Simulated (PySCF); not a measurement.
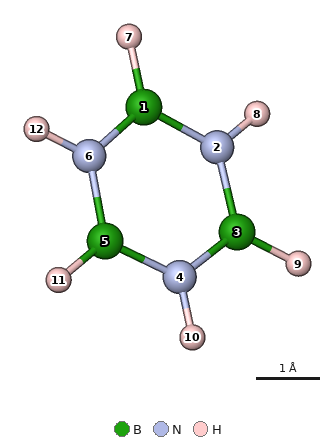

Fig. 1: The structure as given in the input (ball-and-stick view, seen at a tilt; atoms are numbered from 1 in the order of the input). Bond lengths as drawn: B–H 1.18 Å, B–N 1.42 Å and H–N 1.01 Å.

# B₃N₃H₆: excited-state calculation

B₃N₃H₆, SMILES B1NBNBN1, computed with TDA X3LYP/6-311+G(2d,p), vertical, gas phase, core orbitals frozen in the response (PySCF 2.14.0).

The geometry comes from this level: GFN2-xTB. It belongs to a series of runs on one base structure; here: X3LYP/6-311+G(2d,p); 3 states, TDA; conv 1e-08.

**Input file**
```
{"job": {"kind": "uv", "xc": "X3LYP", "basis": "6-311+G(2d,p)", "nstates": 3, "ntriplets": 2, "tda": true, "scf": {"conv": 1e-08}}, "charge": 0, "multiplicity": 1}
B      0.957644    -1.070589    -0.082574
N      1.346206     0.246778     0.265841
B      0.431057     1.324931     0.355540
N     -0.927962     1.037544     0.075545
B     -1.388597    -0.254807    -0.278665
N     -0.417825    -1.284650    -0.347090
H      1.739307    -1.945335    -0.149618
H      2.319901     0.426404     0.457849
H      0.783234     2.407835     0.647453
H     -1.598671     1.788390     0.131352
H     -2.522820    -0.463412    -0.505281
H     -0.720276    -2.213775    -0.596379
```

The first line tells a small driver script what to run in PySCF; the rest is the geometry in Å.

Machine: 1 CPU thread, shared host.

Launched with:
```bash
OMP_NUM_THREADS=1 python <driver script> task.json out
```

**The program's output**
```
final grid: 98832 points
cycle   1  E = -242.5506482552  dE =  8.229e-01  |g| = 6.192e-01  |ddm| = 3.083e+00
cycle   2  E = -242.4560798248  dE =  9.457e-02  |g| = 9.143e-01  |ddm| = 9.756e-01
cycle   3  E = -242.6372033492  dE = -1.811e-01  |g| = 4.640e-02  |ddm| = 5.666e-01
cycle   4  E = -242.6376633276  dE = -4.600e-04  |g| = 1.751e-02  |ddm| = 5.629e-02
cycle   5  E = -242.6377396919  dE = -7.636e-05  |g| = 3.765e-03  |ddm| = 1.737e-02
cycle   6  E = -242.6377430097  dE = -3.318e-06  |g| = 2.518e-04  |ddm| = 2.922e-03
cycle   7  E = -242.6377430244  dE = -1.470e-08  |g| = 5.431e-05  |ddm| = 3.295e-04
cycle   8  E = -242.6377430250  dE = -5.938e-10  |g| = 2.756e-05  |ddm| = 5.989e-05
converged SCF energy = -242.6377430250

Static polarisability (au): isotropic 59.891, principal 42.208 68.724 68.742

Singlet excitations
state   eV       nm        f      main configurations
  1   6.7349    184.1   0.00000   H->L+1 0.45, H-1->L+2 0.45
  2   6.9102    179.4   0.00000   H->L 0.88
  3   6.9106    179.4   0.00000   H-1->L 0.88

Triplet excitations (Tamm-Dancoff, eV): 6.2165 6.3733
```

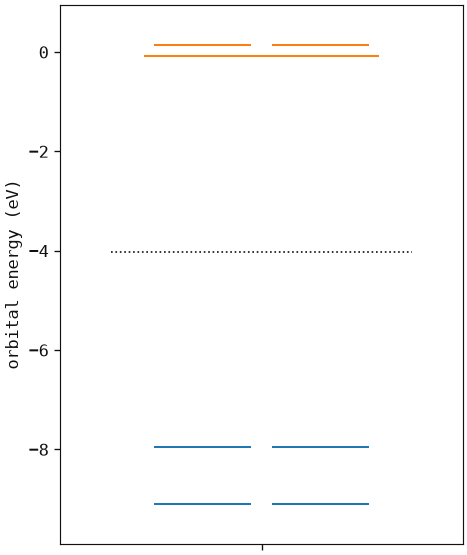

Fig. 2: Orbital energies near the frontier; the dotted line parts filled from empty levels, and levels within 0.02 eV of each other stand side by side. Highest filled −7.95 eV, lowest empty −0.08 eV, 7.87 eV apart.

**Key numbers**

```csv
quantity,value
outcome,converged
total energy,−242.637743 hartree
HOMO,−7.95 eV
LUMO,−0.08 eV
dipole moment,0.00 D
mean polarisability,59.89 a.u.
lowest singlet excitation,6.73 eV
wall time,19 s
peak memory,0.73 GiB
```

Settings chosen away from the usual ones: X3LYP/6-311+G(2d,p); 3 states, TDA; conv 1e-08.

Hardware: one thread of Intel Xeon Platinum 8259CL. The machine was shared with other jobs.
